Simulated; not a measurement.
## Geometry relaxation of GeF₂

The run: geometry relaxation of GeF₂. Method and program: PBE0/def2-SVP, RKS.

Figures and captions count atoms from 1; the log counts them from 0 in places.

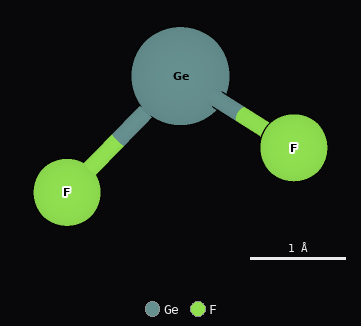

**Figure 1.** The structure as given in the input (ball-and-stick view, seen at a tilt). Sticks mark near contacts. Bond lengths as drawn: F–Ge 1.73 Å.

The input
```yaml
basis:
  gaussian:
    orbitals: def2-SVP
crystal:
  periodic: [false, false, false]
  atoms:
    - {symbol: Ge, position_ang: [-0.289600, -0.139700, -1.323100]}
    - {symbol: F, position_ang: [-0.276600, -1.850600, -1.565100]}
    - {symbol: F, position_ang: [1.142900, 0.424100, -2.108200]}
hamiltonian:
  xc: {name: PBE0}
relax: {}
```

Hardware: 1 thread of Arm Neoverse V1, 24 GiB of memory available, shared host.

Launched with:
```bash
dft run job.yaml --threads 1 --pin off --max-ram 3480MiB --events-out events.jsonl --progress --plain --runs-dir runs
```

Log
```
The last accepted step is kept in runs//last_step.txt (removed where the run ends without a failure and the disk answers)
Functional definition: PBE0
  name "PBE0"
  parameter a = 0.25
  parameter kappa = 0.804
  parameter beta = 0.06672455060314922
  exchange = (1 - a)*pbe_x(kappa = kappa, mu = beta*pi^2/3) + a*exact_x
  correlation = pbe_c(beta = beta)
616 factors; integrals over basis functions are off by at most 3.5e-4 eV
mean field evaluation 1: about -61926.6105 eV, gradient 4.6e1 eV
mean field evaluation 2: about -61917.0962 eV, gradient 9.0e1 eV
mean field evaluation 4: about -61930.0131 eV, gradient 4.9e-1 eV
mean field evaluation 8: about -61930.0221 eV, gradient 4.4e-2 eV
mean field -61930.02214377 eV, -2275.8863361069 hartree, gradient 1.9e-5 eV, S^2 0.000000; 0 other end points of the search recorded, 0 dependent functions left out
the calculation of the forces begins
reference -61930.02216217 eV, -2275.8863367831 hartree; 25, 25 occupied and 35, 35 virtual orbitals, 616 factors
relax step   1: F+E_penalty+E_count = -61930.02214377 eV  Δ(F+E_penalty+E_count) = +0.000e0 eV  max|allowed force component| = 9.444e-1 eV/Å  Δτ_max = 0.0000 Å  (26 SCF iters, accepted)
these checks for a lower state are left out or cut short: starts, cluster_reference, orbital_swaps, neighbouring_geometries, increment
616 factors; integrals over basis functions are off by at most 3.3e-4 eV
mean field evaluation 16: about -61930.0346 eV, gradient 4.6e0 eV
mean field -61930.07614251 eV, -2275.8883205238 hartree, gradient 1.1e-5 eV, S^2 0.000000; 0 other end points of the search recorded, 0 dependent functions left out
the calculation of the forces begins
reference -61930.07616080 eV, -2275.8883211959 hartree; 25, 25 occupied and 35, 35 virtual orbitals, 616 factors
relax step   2: F+E_penalty+E_count = -61930.07614251 eV  Δ(F+E_penalty+E_count) = -5.400e-2 eV  max|allowed force component| = 2.651e-1 eV/Å  Δτ_max = 0.0499 Å  (28 SCF iters, accepted)
these checks for a lower state are left out or cut short: starts, cluster_reference, orbital_swaps, neighbouring_geometries, increment
616 factors; integrals over basis functions are off by at most 3.1e-4 eV
mean field -61930.08006580 eV, -2275.8884647023 hartree, gradient 1.3e-5 eV, S^2 0.000000; 0 other end points of the search recorded, 0 dependent functions left out
the calculation of the forces begins
reference -61930.08008403 eV, -2275.8884653723 hartree; 25, 25 occupied and 35, 35 virtual orbitals, 616 factors
relax step   3: F+E_penalty+E_count = -61930.08006580 eV  Δ(F+E_penalty+E_count) = -3.923e-3 eV  max|allowed force component| = 2.569e-2 eV/Å  Δτ_max = 0.0208 Å  (29 SCF iters, accepted)
these checks for a lower state are left out or cut short: starts, cluster_reference, orbital_swaps, neighbouring_geometries, increment
616 factors; integrals over basis functions are off by at most 3.1e-4 eV
mean field evaluation 32: about -61930.0727 eV, gradient 3.7e-1 eV
mean field -61930.08020460 eV, -2275.8884698030 hartree, gradient 8.1e-6 eV, S^2 0.000000; 0 other end points of the search recorded, 0 dependent functions left out
the calculation of the forces begins
reference -61930.08022284 eV, -2275.8884704732 hartree; 25, 25 occupied and 35, 35 virtual orbitals, 616 factors
relax step   4: F+E_penalty+E_count = -61930.08020460 eV  Δ(F+E_penalty+E_count) = -1.388e-4 eV  max|allowed force component| = 1.495e-2 eV/Å  Δτ_max = 0.0047 Å  (24 SCF iters, accepted)
these checks for a lower state are left out or cut short: starts, cluster_reference, orbital_swaps, neighbouring_geometries, increment
616 factors; integrals over basis functions are off by at most 3.1e-4 eV
mean field -61930.08021276 eV, -2275.8884701028 hartree, gradient 3.0e-5 eV, S^2 0.000000; 0 other end points of the search recorded, 0 dependent functions left out
the calculation of the forces begins
reference -61930.08023099 eV, -2275.8884707730 hartree; 25, 25 occupied and 35, 35 virtual orbitals, 616 factors
relax step   5: F+E_penalty+E_count = -61930.08021276 eV  Δ(F+E_penalty+E_count) = -8.159e-6 eV  max|allowed force component| = 1.761e-3 eV/Å  Δτ_max = 0.0005 Å  (18 SCF iters, accepted)
```

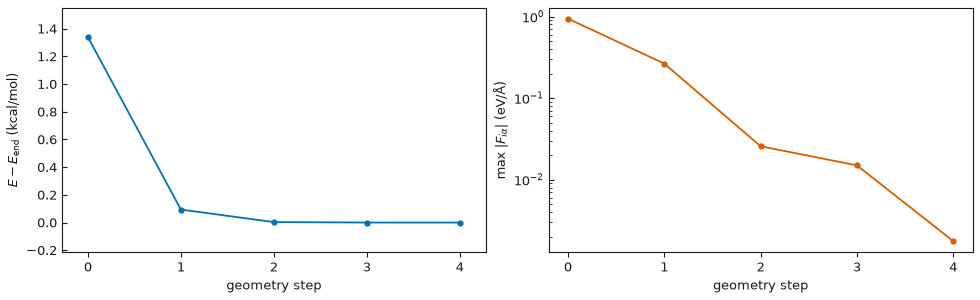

**Figure 2.** Progress of the relaxation, step by step (the first geometry is step 0 here and step 1 in the log).

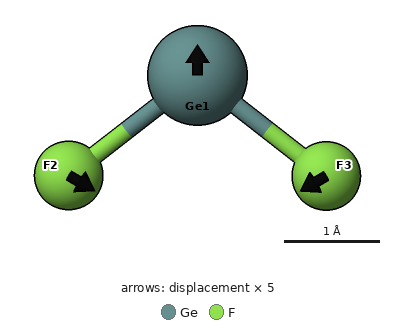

**Figure 3.** The starting structure with the displacements as black arrows, magnified 5 times (ball-and-stick view, seen on its broad side). The two geometries are laid on each other by the best rigid fit. The largest moves after the best rigid fit, 0.066 Å, are those of Ge1, F2 and F3. Largest moves by element: Ge 0.066 Å, F 0.066 Å. Among the contacts that change: Ge1–F2 1.728 → 1.747 Å. Among the angles that change: F2–Ge1–F3 104.7° → 97.2°. The energy falls by 1.34 kcal/mol in 4 geometry steps. Largest force component: 0.94 eV/Å at the start, 0.0018 eV/Å at the end. (Atoms are counted from 1 in the order of the input.)

```
616 factors; integrals over basis functions are off by at most 3.1e-4 eV
mean field -61930.08021276 eV, -2275.8884701028 hartree, gradient 3.0e-5 eV, S^2 0.000000; 1 other end points of the search recorded, 0 dependent functions left out
the calculation of the forces begins
reference -61930.08023099 eV, -2275.8884707730 hartree; 25, 25 occupied and 35, 35 virtual orbitals, 616 factors
Total energy: -61930.08023099 eV, -2275.8884707730 hartree
Atom 0 at    -0.335007    -0.103613    -1.290829 Å, force    -0.001595     0.001273     0.001134 eV/Å
Atom 1 at    -0.224132    -1.820975    -1.592628 Å, force     0.000098    -0.001761    -0.000300 eV/Å
Atom 2 at     1.135839     0.358388    -2.112944 Å, force     0.001497     0.000488    -0.000834 eV/Å
Dipole moment:    -0.333267     0.264503     0.236807 e Å
```

Trajectory as extended XYZ (Å, eV, eV/Å), 5 frames, from step=1 to step=5
```
3
Properties=species:S:1:pos:R:3:forces:R:3 step=1 energy=-61930.02214
Ge   -0.2896   -0.1397   -1.3231   -0.9444   0.7528   0.6715
F    -0.2766   -1.8506   -1.5651    0.3505  -0.5731  -0.2894
F     1.1429    0.4241   -2.1082    0.5939  -0.1796  -0.3821
3
Properties=species:S:1:pos:R:3:forces:R:3 step=2 energy=-61930.07614
Ge   -0.3235   -0.1128   -1.2990   -0.2651   0.2120   0.1886
F    -0.2372   -1.8281   -1.5857    0.1002  -0.1587  -0.0820
F     1.1374    0.3747   -2.1117    0.1649  -0.0533  -0.1066
3
Properties=species:S:1:pos:R:3:forces:R:3 step=3 energy=-61930.08007
Ge   -0.3370   -0.1021   -1.2894    0.0131  -0.0101  -0.0092
F    -0.2209   -1.8182   -1.5942   -0.0193  -0.0155   0.0095
F     1.1346    0.3541   -2.1128    0.0063   0.0257  -0.0002
3
Properties=species:S:1:pos:R:3:forces:R:3 step=4 energy=-61930.08020
Ge   -0.3347   -0.1039   -1.2911   -0.0150   0.0119   0.0106
F    -0.2244   -1.8209   -1.5925    0.0031  -0.0131  -0.0036
F     1.1357    0.3586   -2.1128    0.0119   0.0011  -0.0070
3
Properties=species:S:1:pos:R:3:forces:R:3 step=5 energy=-61930.08021
Ge   -0.3350   -0.1036   -1.2908   -0.0016   0.0013   0.0011
F    -0.2241   -1.8210   -1.5926    0.0001  -0.0018  -0.0003
F     1.1358    0.3584   -2.1129    0.0015   0.0005  -0.0008
```

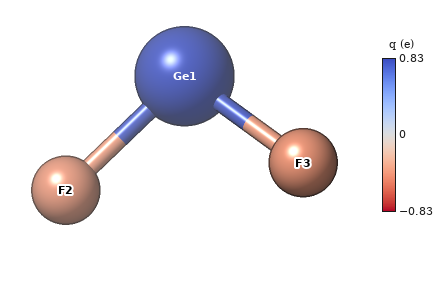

**Figure 4.** Mulliken charges, as the colour of each atom (ball-and-stick view, seen at a tilt; atoms are numbered from 1 in the order of the input). By element: Ge +0.79 and F −0.40 e.

Summary

- outcome: converged
- total energy: −2275.888471 hartree
- basis functions: 60
- largest force: 0.002 eV/Å
- SCF solution under orbital rotations: stable
- dipole moment: 2.34 D
- wall time: 9 s
- peak memory: 0.11 GiB
